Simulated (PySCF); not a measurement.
**CH5ClOSi: spin–spin coupling calculation**

System: CH5ClOSi.
Method: PBE0/6-31G indirect spin-spin coupling, non-relativistic, gas phase (PySCF 2.14.0).

The geometry comes from this level: GFN2-xTB. It belongs to a series of runs on one base structure; here: PBE0/6-31G; grid level 4; guess sap. Figures and captions count atoms from 1; the log counts them from 0 in places.

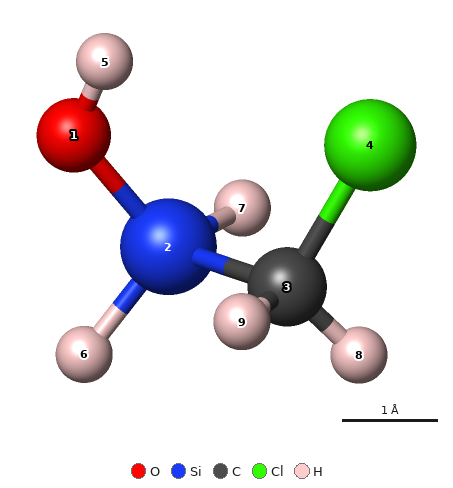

Figure 1. The input geometry (ball-and-stick view, seen at a tilt; atoms are numbered from 1 in the order of the input).

### The input
```
{"job": {"kind": "j", "xc": "PBE0", "basis": "6-31G", "scf": {"guess": "sap"}, "grid": 4}, "charge": 0, "multiplicity": 1}
O      1.702894     0.652307     0.197095
Si     0.660886    -0.583794     0.161777
C     -1.055497     0.029370    -0.428582
Cl    -1.599581     1.353394     0.646209
H      1.466010     1.498738     0.571429
H      1.225918    -1.476783    -0.838270
H      0.474277    -1.173192     1.485705
H     -1.823625    -0.737240    -0.386451
H     -1.037721     0.443194    -1.434091
```

The first line tells a small driver script what to run in PySCF; the rest is the geometry in Å.

Run on 1 CPU thread, shared host.

Launched with:
```bash
OMP_NUM_THREADS=1 python <driver script> task.json out
```

### Output
```
final grid: 193016 points
cycle   1  E = -863.5898286369  dE =  4.968e-01  |g| = 2.435e+00  |ddm| = 5.789e+00
cycle   2  E = -861.8873272561  dE =  1.703e+00  |g| = 3.655e+00  |ddm| = 6.095e+00
cycle   3  E = -865.4950509211  dE = -3.608e+00  |g| = 3.112e-01  |ddm| = 3.401e+00
cycle   4  E = -865.4914748499  dE =  3.576e-03  |g| = 3.226e-01  |ddm| = 5.894e-01
cycle   5  E = -865.5161082186  dE = -2.463e-02  |g| = 3.355e-02  |ddm| = 2.968e-01
cycle   6  E = -865.5163846624  dE = -2.764e-04  |g| = 1.253e-02  |ddm| = 4.842e-02
cycle   7  E = -865.5164295487  dE = -4.489e-05  |g| = 1.644e-03  |ddm| = 1.483e-02
cycle   8  E = -865.5164305091  dE = -9.604e-07  |g| = 2.948e-04  |ddm| = 3.226e-03
cycle   9  E = -865.5164305408  dE = -3.169e-08  |g| = 5.232e-05  |ddm| = 5.704e-04
cycle  10  E = -865.5164305417  dE = -8.824e-10  |g| = 6.563e-06  |ddm| = 8.037e-05
converged SCF energy = -865.5164305417

Indirect spin-spin couplings (Hz)
  i      j    bonds     total        FC       PSO       DSO        SD
  0 O    1 Si   1    -24.298   -18.675    -5.925     0.052     0.250
  0 O    2 C    2     -1.413    -1.300     0.073     0.011    -0.197
  0 O    4 H    1    -81.121   -69.626   -10.504    -0.667    -0.323
  0 O    5 H    2    -17.076   -17.183    -0.075     0.120     0.062
  0 O    6 H    2     -4.358    -4.567    -0.071     0.199     0.080
  0 O    7 H    3     -0.734    -0.998     0.014     0.262    -0.012
  0 O    8 H    3     -0.066    -0.052    -0.035     0.035    -0.013
  1 Si   2 C    1    -48.838   -48.504     1.092    -0.114    -1.311
  1 Si   4 H    2      0.599    -0.395     0.636     0.550    -0.193
  1 Si   5 H    1   -216.373  -217.136     1.527    -0.386    -0.379
  1 Si   6 H    1   -211.256  -212.005     1.559    -0.401    -0.409
  1 Si   7 H    2      1.608     1.549     0.129     0.060    -0.131
  1 Si   8 H    2      6.785     6.633     0.172     0.061    -0.081
  2 C    4 H    3      0.374     0.398     0.031    -0.013    -0.041
  2 C    5 H    2     11.145    11.220     0.030    -0.117     0.012
  2 C    6 H    2      7.495     7.605    -0.044    -0.084     0.017
  2 C    7 H    1    151.218   149.623     0.347     1.007     0.240
  2 C    8 H    1    154.510   152.931     0.324     1.019     0.236
  4 H    5 H    3      9.849    12.939     0.644    -3.710    -0.024
  4 H    6 H    3     -3.018    -1.746     0.244    -1.543     0.028
  4 H    7 H    4     -1.663    -0.373     0.433    -1.710    -0.012
  4 H    8 H    4     -0.209     0.029     0.094    -0.326    -0.005
  5 H    6 H    2     11.898    13.921     0.170    -2.252     0.059
  5 H    7 H    3     -0.778    -0.428     0.180    -0.557     0.028
  5 H    8 H    3      0.650     0.650     0.069    -0.117     0.048
  6 H    7 H    3      0.219     0.151     0.079    -0.066     0.055
  6 H    8 H    3      6.178     7.901     0.498    -2.222    -0.000
  7 H    8 H    2    -19.508   -19.243     0.981    -1.815     0.570
```

### Key numbers

```csv
quantity,value
outcome,converged
total energy,−865.516431 hartree
HOMO,−8.12 eV
LUMO,0.23 eV
dipole moment,1.45 D
wall time,7.5 s
peak memory,0.48 GiB
```

Settings chosen away from the usual ones: PBE0/6-31G; grid level 4; guess sap.

Hardware used: one thread of Intel Xeon Platinum 8375C. The machine was shared with other jobs.
